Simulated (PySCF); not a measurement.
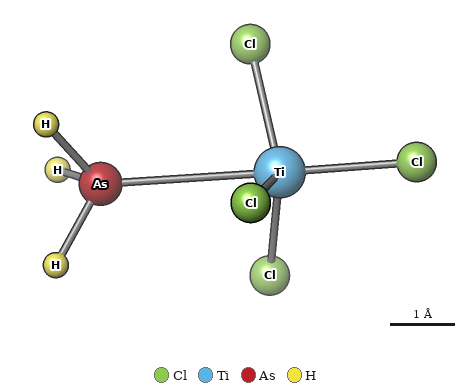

*The structure as given in the input (ball-and-stick view, seen at a tilt). Sticks mark near contacts.*

Bond lengths as drawn: As–H 1.51 Å, As–Ti 2.84 Å and Cl–Ti 2.17 to 2.20 Å.

**TiAsH₃Cl₄: interaction-energy calculation**

The run: interaction-energy calculation of TiAsH₃Cl₄. Method and program: MP2/3-21G interaction energy, counterpoise and uncorrected, gas phase (PySCF 2.14.0).

Some settings of this run were made unusual or wrong on purpose. The geometry comes from this level: PBE0-D3(BJ)/def2-SVP.

## Input file
```
{"job": {"kind": "inter", "xc": "MP2", "basis": "3-21G", "scf": {"aux": "def2-universal-jfit", "max_cycle": 64}}, "charge": 0, "multiplicity": 1, "parts": [{"atoms": "0-4", "charge": 0, "multiplicity": 1}, {"atoms": "5-8", "charge": 0, "multiplicity": 1}]}
Cl     2.120421    -0.216199     0.587212
Ti     0.090875     0.194561    -0.137641
Cl    -0.264161    -0.038319    -2.292360
Cl    -1.062745     1.724452     0.937386
Cl    -0.924689    -1.588509     0.582923
As     1.394252     2.539201    -1.079936
H      2.059894     3.469219    -0.089410
H      0.597129     3.586955    -1.825665
H      2.543261     2.433756    -2.058818
```

The first line tells a small driver script what to run in PySCF; the rest is the geometry in Å.

Run on 1 CPU thread, shared host.

Launch command:
```bash
OMP_NUM_THREADS=1 python <driver script> task.json out
```

## The program's output
```
part 1, own basis, geometry of the cluster
final grid: 60240 points
cycle   1  E = -2661.3561174231  dE = -1.332e+00  |g| = 7.581e-01  |ddm| = 2.398e+00
cycle   2  E = -2659.2471134183  dE =  2.109e+00  |g| = 3.589e+00  |ddm| = 2.887e+00
cycle   3  E = -2661.6218839536  dE = -2.375e+00  |g| = 5.082e-01  |ddm| = 1.502e+00
cycle   4  E = -2661.6980134162  dE = -7.613e-02  |g| = 4.447e-02  |ddm| = 4.521e-01
cycle   5  E = -2661.6991415848  dE = -1.128e-03  |g| = 1.546e-02  |ddm| = 8.515e-02
cycle   6  E = -2661.6993988389  dE = -2.573e-04  |g| = 7.777e-03  |ddm| = 3.307e-02
cycle   7  E = -2661.6994936217  dE = -9.478e-05  |g| = 2.809e-03  |ddm| = 2.381e-02
cycle   8  E = -2661.6995085383  dE = -1.492e-05  |g| = 7.839e-04  |ddm| = 1.109e-02
cycle   9  E = -2661.6995096001  dE = -1.062e-06  |g| = 3.168e-04  |ddm| = 3.170e-03
cycle  10  E = -2661.6995097438  dE = -1.437e-07  |g| = 1.065e-04  |ddm| = 1.012e-03
[... 42 cycles left out ...]
cycle   6  E = -2661.7687240300  dE = -1.498e-08  |g| = 3.900e-05  |ddm| = 2.803e-04
cycle   7  E = -2661.7687240326  dE = -2.600e-09  |g| = 1.409e-05  |ddm| = 1.308e-04
cycle   8  E = -2661.7687240329  dE = -3.115e-10  |g| = 5.616e-06  |ddm| = 4.783e-05
converged SCF energy = -2661.7687240329

part 2 in the basis of the cluster
final grid: 13232 points
cycle   1  E = -2202.4977626501  dE = -1.101e-02  |g| = 1.892e-02  |ddm| = 5.950e-01
cycle   2  E = -2202.4979028950  dE = -1.402e-04  |g| = 3.016e-03  |ddm| = 6.746e-02
cycle   3  E = -2202.4979099657  dE = -7.071e-06  |g| = 5.360e-04  |ddm| = 1.403e-02
cycle   4  E = -2202.4979103214  dE = -3.557e-07  |g| = 1.516e-04  |ddm| = 2.204e-03
cycle   5  E = -2202.4979103554  dE = -3.396e-08  |g| = 3.481e-05  |ddm| = 8.112e-04
cycle   6  E = -2202.4979103570  dE = -1.643e-09  |g| = 5.345e-06  |ddm| = 2.160e-04
cycle   7  E = -2202.4979103570  dE = -2.728e-11  |g| = 7.452e-07  |ddm| = 2.627e-05
converged SCF energy = -2202.4979103570

Interaction energy (kcal/mol)
  counterpoise        5.410
  uncorrected       -13.169
  dispersion part     0.000
  deformation         8.568
  binding            13.978

Decomposition of the uncorrected value (kcal/mol)
  electrostatic     -57.930
  Pauli              79.349
  orbital           -34.231
  dispersion          0.000
  correlation        -0.358

Charge of each part in the cluster: -0.119 0.119
```

## What the run reported

| quantity | value |
| --- | --- |
| outcome | converged |
| total energy | −4864.783624 hartree |
| interaction energy, counterpoise-corrected | 5.41 kcal/mol |
| HOMO | −11.24 eV |
| LUMO | −0.56 eV |
| dipole moment | 5.25 D |
| wall time | 5.2 s |
| peak memory | 0.38 GiB |

## What went wrong

Some settings of this run were drawn to be unusual or wrong. It converged; results that depend on the unusual settings are not reference values.

Hardware used: one thread of Intel Xeon at 2.7 GHz. The machine was shared with other jobs.
